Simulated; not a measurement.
# C2H6O2Si (SMILES O[SiH]1CCO1): what the fields show

```xyz
11

O    -1.5766    1.2415    1.1354
Si   -0.6650    0.8191   -0.1271
C    -0.3185   -0.9748   -0.3268
C     1.2590   -0.4909   -0.2157
O     0.9229    0.7965    0.3581
H    -1.1522    1.4827    1.9499
H    -0.8036    1.6168   -1.3585
H    -0.5132   -1.4300   -1.2682
H    -0.6045   -1.5928    0.5593
H     1.7134   -0.4089   -1.1508
H     1.8037   -1.1163    0.4652
```

The fields and orbitals are those of the mean-field reference, not of the correlated method.

Method: MP2, Gaussian basis.

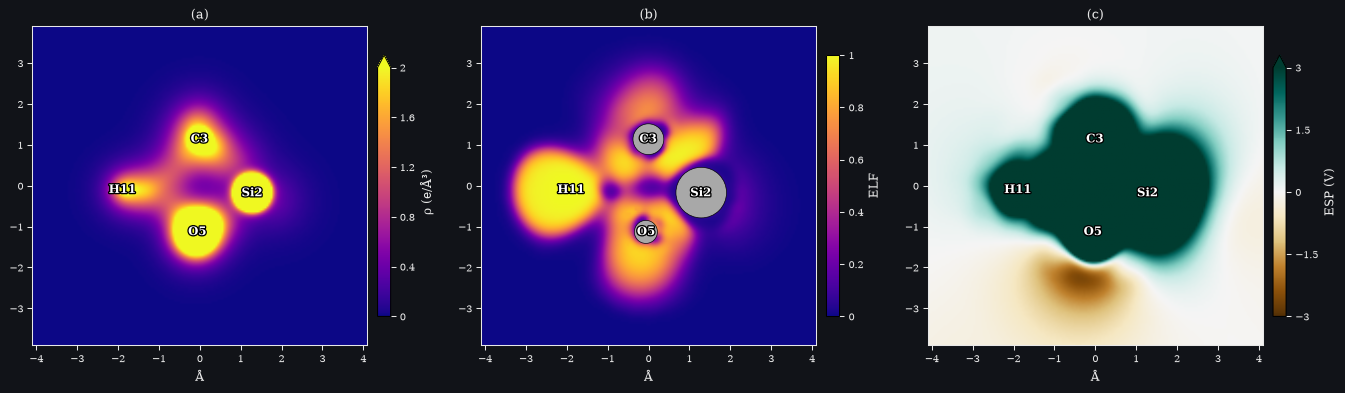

Figure 1. (a) electron density; (b) electron localisation function; (c) electrostatic potential on the plane of atoms C3, Si2 and O5. Grey discs cover the atomic cores in the ELF map.

**Describe what can be read from this map.**

- The plane passes through Si, C, O and H nuclei.
- C–Si (1.84 Å): the density is about 1.1 e/Å³ at the midpoint; the ELF peaks at about 1 between the atoms (a covalent bond).
- Si–O (1.66 Å): ρ is about 1.2 e/Å³ halfway; the ELF peaks at about 0.90 between the atoms: a polar covalent bond.
- The ELF also peaks beside O5, away from the bonds: lone-pair regions.
- In this plane, outside the dense part of the molecule, the potential is most negative (−2.6 V) near O5.

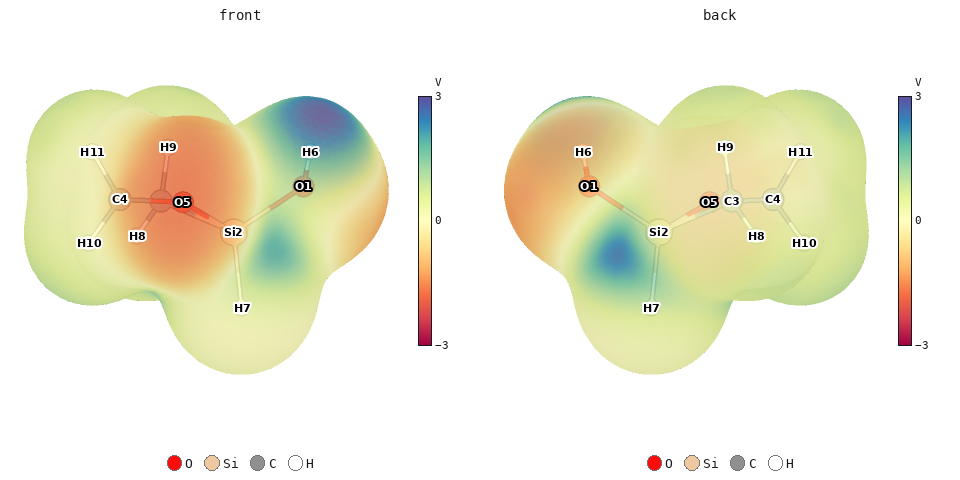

Figure 2. The molecular electrostatic potential painted on the density surface at 0.002 e/bohr³, seen from the front and from behind; the colour scale runs from red (negative) to blue (positive).

**Describe the electrostatic potential map.**

The most negative region (about −1.8 V) lies over O5, the most positive (about +2.8 V) over H6. O5 is a likely acceptor of a hydrogen bond.

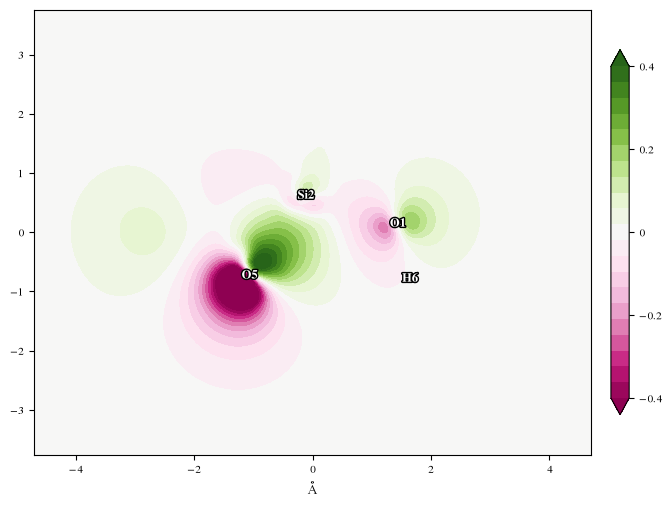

Figure 3. The HOMO−1 on the plane of atoms Si2, O1 and H6 (values in Å⁻³ᐟ²; the overall sign is arbitrary).

**What is the character of this orbital?**

By Hirshfeld shares it lies mainly on O5 (about 40 %), C3 (about 20 %) and C4 (about 20 %). Its energy is −11.65 eV.

The run behind this (11 atoms in its input) took 11 s of wall time on one thread of Arm Neoverse N1. The host was shared, so the time is rough. The program was a development build.
